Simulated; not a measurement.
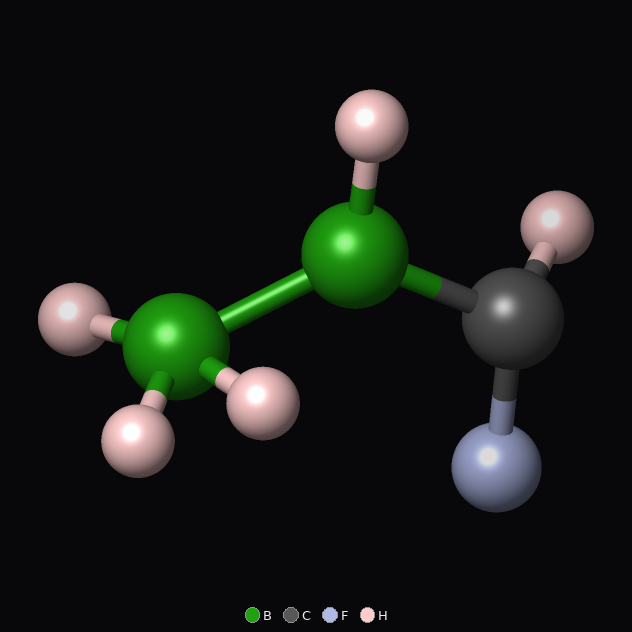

The structure as it stands in the input.

The calculation was set up as follows.

```yaml
crystal:
  periodic: [false, false, false]
  atoms:
    - {symbol: B, position_ang: [-0.992202, 1.257453, 0.027037]}
    - {symbol: B, position_ang: [0.413768, 0.415761, -0.016033]}
    - {symbol: C, position_ang: [0.551468, -1.131639, -0.013200]}
    - {symbol: F, position_ang: [-0.648607, -1.834988, 0.029289]}
    - {symbol: H, position_ang: [-1.560416, 1.594381, -0.973619]}
    - {symbol: H, position_ang: [-1.491688, 1.602848, 1.060968]}
    - {symbol: H, position_ang: [1.463487, 1.004793, -0.053819]}
    - {symbol: H, position_ang: [-0.696017, 0.888272, 1.075121]}
    - {symbol: H, position_ang: [1.103726, -1.458820, -0.906460]}
basis:
  gaussian: {orbitals: def2-SVP}
hamiltonian: {xc: pbe, dispersion: d4}
relax: {f_tol: 0.03, max_steps: 250}
```

Command:

```sh
dft run in.yaml --threads 2 --pin off --events-out ev --progress --plain --max-ram 4352MiB
```

Output (its end):

```
mean field -5175.82567742 eV, -190.2080853446 hartree, gradient 1.4e-5 eV, S^2 0.000000; 1 other end points of the search recorded, 0 dependent functions left out
the calculation of the forces begins
reference -5175.82570865 eV, -190.2080864923 hartree; 15, 15 occupied and 66, 66 virtual orbitals, 904 factors
Total energy: -5175.95037007 eV, -190.2126677148 hartree
Atom 0 at    -1.063692     0.493681     0.125272 Å, force    -0.004963    -0.007662     0.019034 eV/Å
Atom 1 at     0.562898     0.715374     0.008723 Å, force     0.011172    -0.005246     0.017687 eV/Å
Atom 2 at    -0.092985    -0.700484    -0.216832 Å, force    -0.002037     0.010237     0.003853 eV/Å
Atom 3 at     0.106843    -1.640713     0.791643 Å, force     0.003430    -0.009709     0.003442 eV/Å
Atom 4 at    -0.410934     1.349054    -0.746451 Å, force     0.000128     0.014805    -0.011533 eV/Å
Atom 5 at    -2.199705     0.839039     0.350980 Å, force     0.004173     0.001205    -0.011187 eV/Å
Atom 6 at     1.586421     1.354508     0.077274 Å, force    -0.007027     0.000640    -0.010291 eV/Å
Atom 7 at    -0.245512     1.095660     1.055627 Å, force    -0.002186    -0.002232    -0.003993 eV/Å
Atom 8 at    -0.099814    -1.168059    -1.216952 Å, force    -0.002688    -0.002038    -0.007012 eV/Å
Dipole moment:    -0.066457     0.394927    -0.180368 e Å
```

The calculation behind this (9 atoms in its input) needed 31 s of wall time on 2 threads of Arm Neoverse V2. The host was shared, and the program was a development build.
